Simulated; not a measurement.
# Nb2H2Pb: what a guessed cell relaxes into, part 3 of 4

Where does this trial cell of Nb2H2Pb go when cell and atoms are let free?

DFT PBE, scalar-relativistic, plane waves, PAW.

### 6 Final relaxation

The end of the coarse run is made exact in the group found at a tolerance of 0.06 Å and reduced to its primitive cell.

Contents of input.yaml:

```yaml
crystal:
  lattice:
    - [3.4556027828, 0.0, 0.0]
    - [-1.7278013914, 2.9926397953, 0.0]
    - [0.0, 0.0, 7.0621785863]
  atoms:
    - { symbol: Nb, position: [0.6666666667, 0.3333333333, 0.6328939403] }
    - { symbol: Nb, position: [0.3333333333, 0.6666666667, 0.3671060597] }
    - { symbol: H, position: [0.3333333333, 0.6666666667, 0.6416886614] }
    - { symbol: H, position: [0.6666666667, 0.3333333333, 0.3583113386] }
    - { symbol: Pb, position: [0.0, 0.0, 0.0] }
basis:
  ecutwfc: 420
kpoints:
  mp_grid: { grid: [12, 12, 6] }
hamiltonian:
  xc: pbe
scf:
  occupations: { method: gaussian, width: 0.1 }
output:
  forces: true
  stress: true
  eigenvalues: true
  write_density: true
  write_potential: true
  elf: true
  volumetric_format: npy
relax:
  adjacent_minimum: "off"
  f_tol: 0.01
  max_steps: 80
  cell: { stress_tol: 0.05 }
```

The run is started by

```sh
> dft run input.yaml --threads 1 --pin off --max-ram 2560MiB --backend cpu --events-out ev --progress --plain --runs-dir out
```

Log:

```text
Warning: RAYON_NUM_THREADS=1 ignored (pool sized by the plan → 1); use --threads N
Engine: dft, x86_64-unknown-linux-gnu
Pseudopotentials: kind: paw
Pseudopotential: Nb, paw, valence charge 13, recommended cutoff 420 eV (normal), Nb.paw
Pseudopotential: H, paw, valence charge 1, recommended cutoff 420 eV (normal), H.paw
Pseudopotential: Pb, paw, valence charge 14, recommended cutoff 420 eV (normal), Pb.paw
Functional definition: PBE
  parameter kappa = 0.804
  parameter beta = 0.06672455060314922
  exchange = pbe_x(kappa = kappa, mu = beta*pi^2/3)
  correlation = pbe_c(beta = beta)
Crystal: 5 atoms, lattice volume = 73.033 Å³
Basis set: ecut = 420 eV, 1433 PW (Γ), exchange–correlation on 48×48×96 points (8 copies of the dense FFT grid, shifted against one another)
Bands: 26, of which v1, the nominal top of the filled ones, is band 21 counted from 1 (20 counted from 0)
Symmetry: 12 space group operations
Space group: P-3m1 (ITA 164), of the structure as read, at distance tolerance 4.2e-5 Å
k-points: 100 of 864
Non-local potential: Nb, projectors of the file, l = 0: 3, l = 1: 2, l = 2: 2, l = 3: 1
Non-local potential: H, projectors of the file, l = 0: 2, l = 1: 1
Non-local potential: Pb, projectors of the file, l = 0: 2, l = 1: 2, l = 2: 2, l = 3: 2
PAW form: soft (Blöchl's): semilocal exchange-correlation on the pseudo side does not see the compensation charge
PAW one-centre angular grid: Nb, 590 points (default); XC on 64 Gauss nodes
PAW one-centre angular grid: H, 110 points (default); XC on 64 Gauss nodes
PAW one-centre angular grid: Pb, 590 points (default); XC on 64 Gauss nodes
Initial density: superposition of atomic densities (neutral atoms: chi_scale 0, normalization atom), corrected by the library's trained network
Initial wavefunctions: pseudopotential atomic-orbital guess
Functional: x = pbe(κ = 0.804, μ = 0.2195149727645171), c = pbe(β = 0.06672455060314922)
SCF iter   1: F=—  HF=-21042.502092 eV  |F-HF|=—  |Δ(HF+E_count)|=         —  Δρ=7.77e-3  dr2=7.38e-2  ethr=1.77e-3  ⟨swp⟩=6.0  Hψ=11814  notcnv=0
preconditioner: auto → Kerker (q_TF=auto, 2.488 Å⁻¹)  [metal: Δε(μ)=0.018 eV  Ē_g=10.440 eV  σ=0.100 eV  W_gap=0.10  n_scr=22 (ndim 8)  ℏωp=22.2 eV  f_vac=0.000  D(μ)=2.53/eV (n_scr^D=22)]
SCF iter   2: F=—  HF=-21042.492905 eV  |F-HF|=—  |Δ(HF+E_count)|=   9.19e-3  Δρ=4.02e-3  dr2=2.16e-2  ethr=1.76e-4  ⟨swp⟩=1.1  Hψ=3418  notcnv=0
SCF iter   3: F=—  HF=-21042.489861 eV  |F-HF|=—  |Δ(HF+E_count)|=   3.04e-3  Δρ=5.15e-4  dr2=3.36e-4  ethr=5.14e-5  ⟨swp⟩=2.0  Hψ=3267  notcnv=0  defer=3
SCF iter   4: F=—  HF=-21042.489845 eV  |F-HF|=—  |Δ(HF+E_count)|=   1.56e-5  Δρ=9.28e-5  dr2=1.77e-5  ethr=8.01e-7  ⟨swp⟩=2.2  Hψ=3556  notcnv=0  defer=1
SCF iter   5: F=—  HF=-21042.489818 eV  |F-HF|=—  |Δ(HF+E_count)|=   2.73e-5  Δρ=2.42e-5  dr2=5.95e-7  ethr=4.21e-8  ⟨swp⟩=2.0  Hψ=3218  notcnv=0  defer=8
SCF iter   6: F=-21042.489818 eV  HF=-21042.489818 eV  |F-HF|=2.33e-8  |Δ(HF+E_count)|=   5.42e-8  Δρ=7.04e-6  dr2=5.64e-8  ethr=2.38e-10  ⟨swp⟩=11.9  Hψ=19541  notcnv=0
SCF 1 converged in 6 iterations: F = -21042.489818 eV  dr2 = 5.64e-8
relax step   1: F+E_penalty+E_count = -21042.48981755 eV  Δ(F+E_penalty+E_count) = +0.000e0 eV  max|allowed force component| = 2.299e-1 eV/Å  Δτ_max = 0.0000 Å  P = -0.075 GPa  Ω = 73.033 Å³  (6 SCF iters, dr2 threshold 1.00e-7 eV, accepted)
Crystal: 5 atoms, lattice volume = 73.458 Å³
Initial density: handed on by an earlier stage of this run
Initial wavefunctions: those handed on with the density
iter 1 solved again at ethr=4.80e-5 eV; its pass at ethr=3.10e-3 eV (dr2=2.02e-2 eV) is discarded
SCF iter   1: F=—  HF=-21042.491145 eV  |F-HF|=—  |Δ(HF+E_count)|=         —  Δρ=4.01e-3  dr2=2.02e-2  ethr=4.80e-5  ⟨swp⟩=1.1  Hψ=12646  notcnv=0
preconditioner: auto → Kerker (q_TF=auto, 2.486 Å⁻¹)  [metal: Δε(μ)=0.008 eV  Ē_g=10.504 eV  σ=0.100 eV  W_gap=0.05  n_scr=22 (ndim 8)  ℏωp=22.1 eV  f_vac=0.000  D(μ)=2.32/eV (n_scr^D=22)]
SCF iter   2: F=—  HF=-21042.489856 eV  |F-HF|=—  |Δ(HF+E_count)|=   1.29e-3  Δρ=2.24e-3  dr2=8.04e-3  ethr=4.80e-5  ⟨swp⟩=1.0  Hψ=2600  notcnv=0
SCF iter   3: F=—  HF=-21042.488993 eV  |F-HF|=—  |Δ(HF+E_count)|=   8.63e-4  Δρ=2.89e-4  dr2=2.06e-4  ethr=1.91e-5  ⟨swp⟩=2.0  Hψ=2972  notcnv=0
SCF iter   4: F=—  HF=-21042.488977 eV  |F-HF|=—  |Δ(HF+E_count)|=   1.65e-5  Δρ=8.10e-5  dr2=8.28e-6  ethr=4.90e-7  ⟨swp⟩=2.0  Hψ=3297  notcnv=0
iter 5 did not close the SCF: its close was put off for the readings that it lacked (scf_convergence_deferred on its scf_iter line)
SCF iter   5: F=-21042.488976 eV  HF=-21042.488976 eV  |F-HF|=1.88e-7  |Δ(HF+E_count)|=   5.48e-7  Δρ=2.08e-5  dr2=4.90e-7  ethr=1.97e-8  ⟨swp⟩=2.1  Hψ=3335  notcnv=0
SCF iter   6: F=-21042.488976 eV  HF=-21042.488976 eV  |F-HF|=6.09e-9  |Δ(HF+E_count)|=   4.60e-8  Δρ=6.71e-6  dr2=4.12e-8  ethr=1.17e-9  ⟨swp⟩=8.1  Hψ=18087  notcnv=0
SCF 2 converged in 6 iterations: F = -21042.488976 eV  dr2 = 4.12e-8
relax step   2: F+E_penalty+E_count = -21042.48897623 eV  Δ(F+E_penalty+E_count) = +8.413e-4 eV  max|allowed force component| = 2.871e-1 eV/Å  Δτ_max = 0.0273 Å  P = +0.513 GPa  Ω = 73.458 Å³  energy of the carried Pulay correction = -2.173e-4 eV  (6 SCF iters, dr2 threshold 5.00e-7 eV, rejected (line search))
Crystal: 5 atoms, lattice volume = 73.379 Å³
iter 1 solved again at ethr=1.91e-5 eV; its pass at ethr=3.10e-3 eV (dr2=8.04e-3 eV) is discarded
SCF iter   1: F=—  HF=-21042.494007 eV  |F-HF|=—  |Δ(HF+E_count)|=         —  Δρ=2.18e-3  dr2=7.82e-3  ethr=1.91e-5  ⟨swp⟩=2.4  Hψ=14543  notcnv=0
preconditioner: auto → Kerker (q_TF=auto, 2.486 Å⁻¹)  [metal: Δε(μ)=0.013 eV  Ē_g=10.536 eV  σ=0.100 eV  W_gap=0.07  n_scr=22 (ndim 8)  ℏωp=22.1 eV  f_vac=0.000  D(μ)=2.45/eV (n_scr^D=22)]
SCF iter   2: F=—  HF=-21042.493462 eV  |F-HF|=—  |Δ(HF+E_count)|=   5.45e-4  Δρ=1.21e-3  dr2=2.91e-3  ethr=1.86e-5  ⟨swp⟩=1.0  Hψ=2600  notcnv=0
SCF iter   3: F=—  HF=-21042.493094 eV  |F-HF|=—  |Δ(HF+E_count)|=   3.67e-4  Δρ=1.64e-4  dr2=1.40e-4  ethr=6.94e-6  ⟨swp⟩=1.9  Hψ=2844  notcnv=0
SCF iter   4: F=—  HF=-21042.493067 eV  |F-HF|=—  |Δ(HF+E_count)|=   2.73e-5  Δρ=7.78e-5  dr2=5.54e-6  ethr=3.34e-7  ⟨swp⟩=2.0  Hψ=2866  notcnv=0
SCF iter   5: F=—  HF=-21042.493056 eV  |F-HF|=—  |Δ(HF+E_count)|=   1.07e-5  Δρ=1.45e-5  dr2=1.81e-7  ethr=1.32e-8  ⟨swp⟩=2.0  Hψ=3315  notcnv=0
SCF iter   6: F=—  HF=-21042.493057 eV  |F-HF|=—  |Δ(HF+E_count)|=   8.98e-7  Δρ=4.34e-6  dr2=2.18e-8  ethr=4.30e-10  ⟨swp⟩=2.4  Hψ=4055  notcnv=0
SCF iter   7: F=—  HF=-21042.493057 eV  |F-HF|=—  |Δ(HF+E_count)|=   3.10e-9  Δρ=1.11e-6  dr2=8.53e-10  ethr=5.19e-11  ⟨swp⟩=2.0  Hψ=3619  notcnv=0
SCF iter   8: F=—  HF=-21042.493057 eV  |F-HF|=—  |Δ(HF+E_count)|=  3.64e-12  Δρ=3.01e-7  dr2=6.03e-11  ethr=2.03e-12  ⟨swp⟩=2.0  Hψ=3583  notcnv=0
SCF iter   9: F=-21042.493057 eV  HF=-21042.493057 eV  |F-HF|=7.28e-12  |Δ(HF+E_count)|=  3.64e-12  Δρ=6.29e-8  dr2=3.26e-12  ethr=1.00e-12  ⟨swp⟩=6.8  Hψ=12452  notcnv=0
SCF 3 converged in 9 iterations: F = -21042.493057 eV  dr2 = 3.26e-12
relax step   3: F+E_penalty+E_count = -21042.49305718 eV  Δ(F+E_penalty+E_count) = -3.240e-3 eV  max|allowed force component| = 2.990e-2 eV/Å  Δτ_max = 0.0134 Å  P = +0.006 GPa  Ω = 73.379 Å³  energy of the carried Pulay correction = -1.769e-4 eV  (9 SCF iters, accepted)
Crystal: 5 atoms, lattice volume = 73.487 Å³
iter 1 solved again at ethr=2.82e-7 eV; its pass at ethr=3.10e-3 eV (dr2=1.18e-4 eV) is discarded
SCF iter   1: F=—  HF=-21042.493134 eV  |F-HF|=—  |Δ(HF+E_count)|=         —  Δρ=4.75e-4  dr2=1.27e-4  ethr=2.82e-7  ⟨swp⟩=2.3  Hψ=14333  notcnv=0
preconditioner: auto → Kerker (q_TF=auto, 2.485 Å⁻¹)  [metal: Δε(μ)=0.011 eV  Ē_g=10.520 eV  σ=0.100 eV  W_gap=0.06  n_scr=22 (ndim 8)  ℏωp=22.1 eV  f_vac=0.000  D(μ)=2.40/eV (n_scr^D=22)]
SCF iter   2: F=—  HF=-21042.493127 eV  |F-HF|=—  |Δ(HF+E_count)|=   6.97e-6  Δρ=2.60e-4  dr2=4.47e-5  ethr=2.82e-7  ⟨swp⟩=1.0  Hψ=2600  notcnv=0
SCF iter   3: F=—  HF=-21042.493123 eV  |F-HF|=—  |Δ(HF+E_count)|=   4.79e-6  Δρ=2.79e-5  dr2=2.43e-6  ethr=1.06e-7  ⟨swp⟩=1.5  Hψ=2676  notcnv=0
SCF iter   4: F=—  HF=-21042.493122 eV  |F-HF|=—  |Δ(HF+E_count)|=   4.70e-7  Δρ=1.38e-5  dr2=4.76e-7  ethr=5.79e-9  ⟨swp⟩=1.7  Hψ=2755  notcnv=0
iter 5 did not close the SCF: its close was put off for the readings that it lacked (scf_convergence_deferred on its scf_iter line)
SCF iter   5: F=-21042.493122 eV  HF=-21042.493122 eV  |F-HF|=9.18e-9  |Δ(HF+E_count)|=   7.12e-8  Δρ=5.38e-6  dr2=1.77e-8  ethr=1.13e-9  ⟨swp⟩=2.0  Hψ=3285  notcnv=0
SCF iter   6: F=-21042.493122 eV  HF=-21042.493122 eV  |F-HF|=2.00e-10  |Δ(HF+E_count)|=   3.22e-9  Δρ=1.32e-6  dr2=1.34e-9  ethr=4.21e-11  ⟨swp⟩=6.5  Hψ=16919  notcnv=0
SCF 4 converged in 6 iterations: F = -21042.493122 eV  dr2 = 1.34e-9
relax step   4: F+E_penalty+E_count = -21042.49312216 eV  Δ(F+E_penalty+E_count) = -6.498e-5 eV  max|allowed force component| = 4.933e-3 eV/Å  Δτ_max = 0.0034 Å  P = -0.003 GPa  Ω = 73.487 Å³  energy of the carried Pulay correction = -2.320e-4 eV  (6 SCF iters, dr2 threshold 5.59e-8 eV, accepted)
Initial wavefunctions: pseudopotential atomic-orbital guess (no wavefunctions were taken with the density)
iter 1 solved again at ethr=1.93e-8 eV; its pass at ethr=3.10e-3 eV (dr2=8.12e-6 eV) is discarded
SCF iter   1: F=—  HF=-21042.493345 eV  |F-HF|=—  |Δ(HF+E_count)|=         —  Δρ=5.31e-5  dr2=6.39e-8  ethr=1.93e-8  ⟨swp⟩=4.0  Hψ=19366  notcnv=0
preconditioner: auto → Kerker (q_TF=auto, 2.485 Å⁻¹)  [metal: Δε(μ)=0.010 eV  Ē_g=10.521 eV  σ=0.100 eV  W_gap=0.06  n_scr=22 (ndim 8)  ℏωp=22.1 eV  f_vac=0.000  D(μ)=2.40/eV (n_scr^D=22)]
SCF iter   2: F=—  HF=-21042.493349 eV  |F-HF|=—  |Δ(HF+E_count)|=   3.76e-6  Δρ=2.69e-5  dr2=1.66e-8  ethr=1.52e-10  ⟨swp⟩=2.0  Hψ=4721  notcnv=0
SCF iter   3: F=—  HF=-21042.493352 eV  |F-HF|=—  |Δ(HF+E_count)|=   2.33e-6  Δρ=1.08e-6  dr2=2.13e-10  ethr=3.94e-11  ⟨swp⟩=2.8  Hψ=3798  notcnv=0
SCF iter   4: F=—  HF=-21042.493352 eV  |F-HF|=—  |Δ(HF+E_count)|=   1.39e-9  Δρ=3.36e-7  dr2=6.03e-11  ethr=1.00e-12  ⟨swp⟩=1.6  Hψ=2729  notcnv=0
iter 5 did not close the SCF: its close was put off for the readings that it lacked (scf_convergence_deferred on its scf_iter line)
SCF iter   5: F=-21042.493352 eV  HF=-21042.493352 eV  |F-HF|=3.64e-12  |Δ(HF+E_count)|=  2.55e-11  Δρ=5.88e-8  dr2=5.40e-12  ethr=1.00e-12  ⟨swp⟩=1.0  Hψ=2600  notcnv=0
iter 6 did not close the SCF: its close was put off for the readings that it lacked (scf_convergence_deferred on its scf_iter line)
SCF iter   6: F=-21042.493352 eV  HF=-21042.493352 eV  |F-HF|=3.64e-12  |Δ(HF+E_count)|=  3.64e-12  Δρ=2.94e-8  dr2=3.03e-13  ethr=1.00e-12  ⟨swp⟩=1.0  Hψ=2600  notcnv=0
iter 7 did not close the SCF: its close was put off for the readings that it lacked (scf_convergence_deferred on its scf_iter line)
SCF iter   7: F=-21042.493352 eV  HF=-21042.493352 eV  |F-HF|=0.00e0  |Δ(HF+E_count)|=    0.00e0  Δρ=8.56e-9  dr2=2.09e-14  ethr=1.00e-12  ⟨swp⟩=1.0  Hψ=2600  notcnv=0
iter 8 did not close the SCF: its close was put off for the readings that it lacked (scf_convergence_deferred on its scf_iter line)
SCF iter   8: F=-21042.493352 eV  HF=-21042.493352 eV  |F-HF|=0.00e0  |Δ(HF+E_count)|=  7.28e-12  Δρ=3.08e-9  dr2=2.55e-15  ethr=1.00e-12  ⟨swp⟩=1.0  Hψ=2600  notcnv=0
SCF iter   9: F=-21042.493352 eV  HF=-21042.493352 eV  |F-HF|=0.00e0  |Δ(HF+E_count)|=  7.28e-12  Δρ=4.93e-10  dr2=7.41e-17  ethr=1.00e-12  ⟨swp⟩=2.7  Hψ=7689  notcnv=0
SCF 5 converged in 9 iterations: F = -21042.493352 eV  dr2 = 7.41e-17
relax step   5: F+E_penalty+E_count = -21042.49335157 eV  Δ(F+E_penalty+E_count) = -2.294e-4 eV  max|allowed force component| = 4.872e-3 eV/Å  Δτ_max = 0.0000 Å  P = -0.002 GPa  Ω = 73.487 Å³  stress off target by 3.67e-2 GPa  SCF on the basis re-selected at this cell (its energy is not comparable with the rows above)  (9 SCF iters)
basis re-selected at this cell: Δ(F+E_penalty+E_count) = -2.294e-4 eV, ΔP = +0.002 GPa vs the last step (what re-selecting the basis moved, of the pressure what is left beyond the Pulay correction that the steps carried, after the strain that the cell walked since its last selection, with what the two solves' SCF thresholds leave and, on support functions, any second-order correction that the steps lacked; it is no measure of the basis error at this ecutwfc). This SCF's stress stands 3.67e-2 GPa from its target on what of the cell is left free (relax.cell.stress_tol is 5.00e-2 GPa) and its largest allowed force component is 4.87e-3 eV/Å (relax.f_tol is 1.00e-2 eV/Å): within both
SCF converged after 9 iterations
Free energy (F): -21042.493352 eV
Harris-Foulkes:  -21042.493352 eV  (|F-HF|=0.00e0)
Internal energy: -21042.481357 eV  (E = F + TS)
E sigma→0 (E₀):  -21042.487354 eV
Entropy (-TS):   -0.011995 eV (-2.399 meV/atom)
Fermi energy:    13.803489 eV
--- Per-component energies (eV) ---
  E_band       = -243.156789
  E_kinetic    = 1107.631182
  E_local      = -2757.557640  (includes V_loc(G=0)·N_el)
  E_nonlocal   = 593.767921
  E_hartree    = 974.700487
  E_xc         = -589.453402
  E_vxc        = -581.465035  (∫ρ·V_xc dr)
  E_paw        = -16555.956028  (= ΣΔE_a)
  E_vpaw       = -554.931836  (= ΣTr[D̂ρ^β])
  E_aug_tail   = -0.002356  (compensation charges beyond the density's cutoff)
  E_ewald      = -3815.611521
  E_smearing   = -0.011995  (= −TS)
  E_closure    = -0.000000  (closes the sum)
  Σ components = -21042.493352   (vs F -21042.493352, Δ=0.00e0)
--- Forces (eV/Å), atoms counted from 1 ---
  atom   1  Nb     0.00000000     0.00000000     0.00487239
  atom   2  Nb    -0.00000000    -0.00000000    -0.00487239
  atom   3  H      0.00000000    -0.00000000     0.00371896
  atom   4  H     -0.00000000     0.00000000    -0.00371896
  atom   5  Pb     0.00000000     0.00000000     0.00000000
  max |Σ_I F_I| component: 8.67e-19 eV/Å
--- Stress (GPa, compression-positive) ---
       -0.020811       0.000000      -0.000000
        0.000000      -0.020811       0.000000
       -0.000000      -0.000000       0.036690
  P = ⅓ Tr σ = -0.0016 GPa (-0.016 kbar)
--- Band table (eV; the first three rows and the last of 100) ---
  k-point 0: bands = ["-41.3382", "-41.0636", "-17.7680", "-17.3865", "-17.3865", "-17.0070", "-17.0070", "-16.9567", "-3.0775", "-3.0775", "-3.0484", "-2.8702", "-2.8702", "2.9188", "6.1501", "6.5403", "10.7093", "12.3383", "12.3383", "12.3756", "12.3756", "15.5269", "15.5948", "15.5948", "16.7096", "16.7096"]
  k-point 1: bands = ["-41.3382", "-41.0637", "-17.7677", "-17.3864", "-17.3864", "-17.0070", "-17.0070", "-16.9571", "-3.0774", "-3.0774", "-3.0482", "-2.8701", "-2.8701", "2.9699", "5.9860", "6.5163", "11.0423", "12.3197", "12.3197", "12.3817", "12.3817", "15.5334", "15.5934", "15.5934", "16.7803", "16.7803"]
  k-point 2: bands = ["-41.3382", "-41.0637", "-17.7670", "-17.3864", "-17.3864", "-17.0071", "-17.0071", "-16.9579", "-3.0774", "-3.0774", "-3.0478", "-2.8700", "-2.8700", "3.0845", "5.6523", "6.4993", "11.7489", "12.2885", "12.2885", "12.3883", "12.3883", "15.5906", "15.5906", "15.5909", "16.9302", "16.9302"]
  k-point 99: bands = ["-41.1759", "-41.1759", "-17.7933", "-17.7933", "-17.6671", "-17.0449", "-16.9289", "-16.9289", "-2.9849", "-2.9849", "-2.9544", "-2.9544", "-2.8554", "6.6595", "7.6062", "7.6062", "11.0947", "11.0947", "11.2664", "11.4200", "13.9829", "13.9829", "14.8874", "16.2302", "16.2302", "16.4362"]
--- Relaxed structure (4 steps of the walk, 3 accepted, 1 SCFs on fresh bases) ---
  F+E_penalty+E_count = -21042.49335157 eV   max|allowed force component| = 4.872e-3 eV/Å   (the final SCF, on the basis selected at the relaxed cell)
  cell:  # Å, volume = 73.4870 Å³
    - [3.460345158728807, 0.0, 1.237407972695598e-18]
    - [-1.7301725793644036, 2.9967468133216424, -6.18703986347799e-19]
    - [2.528877488690024e-18, 1.0846399771597028e-34, 7.086653798301779]
  atoms:
    - { symbol: Nb, position: [0.6666666666666667, 0.33333333333333337, 0.6305254912943755] }
    - { symbol: Nb, position: [0.33333333333333337, 0.6666666666666667, 0.3694745087056247] }
    - { symbol: H, position: [0.33333333333333337, 0.6666666666666667, 0.6424325247413253] }
    - { symbol: H, position: [0.6666666666666667, 0.33333333333333337, 0.3575674752586748] }
    - { symbol: Pb, position: [-6.034724103654901e-35, -1.3407407256673244e-35, 1.228178709146507e-20] }
```

It took 1.9 min on 1 thread of Intel Xeon at 2.50GHz (Skylake/Cascade Lake), shared host; peak memory 0.49 GiB.

The steps of the relaxation:

| step | energy from step 1 (eV/cell) | largest force component (eV/Å) | pressure (GPa) | volume (Å³) |
| --- | --- | --- | --- | --- |
| 1 | 0.0000 | 0.2299 | -0.08 | 73.03 |
| 2 | 0.0008 | 0.2871 | 0.51 | 73.46 |
| 3 | -0.0032 | 0.0299 | 0.01 | 73.38 |
| 4 | -0.0033 | 0.0049 | 0.00 | 73.49 |
| 5 | -0.0035 | 0.0049 | 0.00 | 73.49 |

Step 1 is the start. Step 5 repeats the geometry before it on a plane-wave basis chosen anew for that cell, so its energy need not be comparable with the rows above. Step 2 was tried and not accepted.

|  | before | after | change |
| --- | --- | --- | --- |
| a (Å) | 3.456 | 3.460 | +0.1 % |
| b (Å) | 3.456 | 3.460 | +0.1 % |
| c (Å) | 7.062 | 7.087 | +0.3 % |
| volume (Å³/atom) | 14.61 | 14.70 | +0.6 % |
| shortest distance (Å) | 1.939 | 1.934 | -0.2 % |
| space group (0.01 Å) | P-3m1 | P-3m1 | same |

The run keeps the 12 symmetry operations of the start, so it could not have lowered the symmetry.

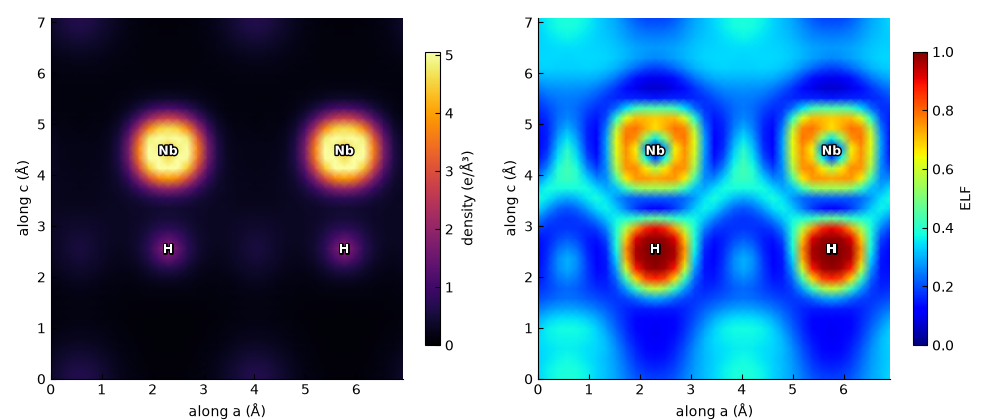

Density (left) and ELF (right) in a lattice plane of the grid's cell (edges 3.46 and 7.09 Å, at 0.333 of the third edge), which holds Nb and H. Only atoms in the plane are labelled. Both are smooth fields of the valence electrons: close to the nuclei they are not physical.

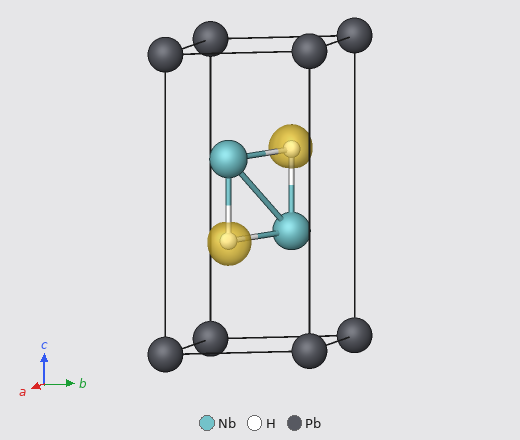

Surface of ELF = 0.85, drawn in one cell.

Outside the cores ELF peaks at 1.00 at H.

[end of part 3 of 4]
